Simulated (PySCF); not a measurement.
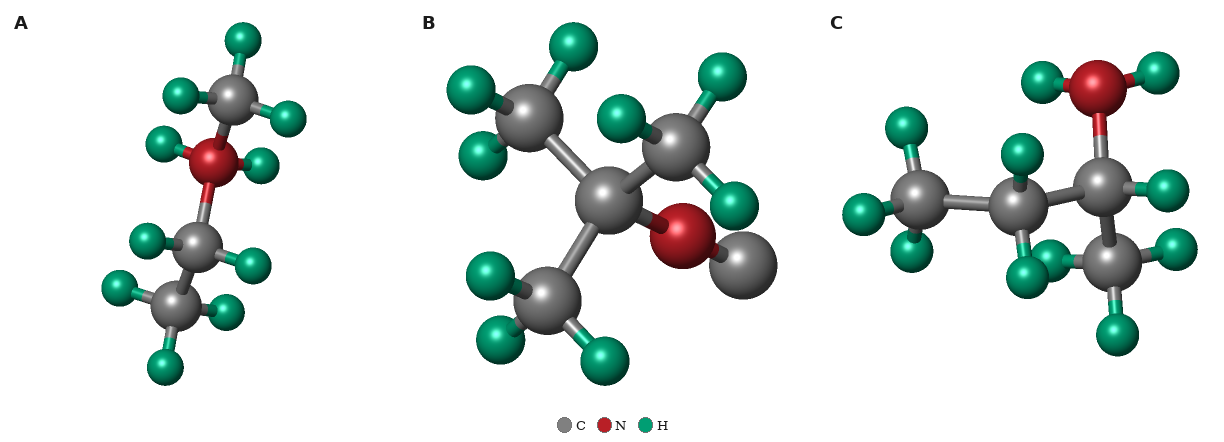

The picture comes from a calculation with PySCF.

```xyz
14
charge 1, multiplicity 1
C    -1.9111    0.1465    0.0452
C    -0.5174    0.2241   -0.5282
N     0.5153   -0.1904    0.4796
C     1.9161   -0.1831   -0.0139
H    -2.1827   -0.8794    0.3378
H    -2.0421    0.8132    0.9115
H    -2.6306    0.4659   -0.7215
H    -0.3852   -0.4394   -1.3951
H    -0.2507    1.2443   -0.8407
H     0.4363    0.4226    1.3017
H     0.2765   -1.1281    0.8285
H     2.1745    0.8349   -0.3294
H     1.9938   -0.8676   -0.8673
H     2.5865   -0.5083    0.7907
```

Which panel shows the molecule in this file?

A. The file holds C3H10N(+), `CC[NH2+]C`.

Run times: 3 timed runs behind this (inputs of 14 to 16 atoms) needed 23 s to 3 min of wall time each, on one thread of AMD EPYC 9B45 or Arm Neoverse V1. The hosts were shared with other jobs, which can slow a run.
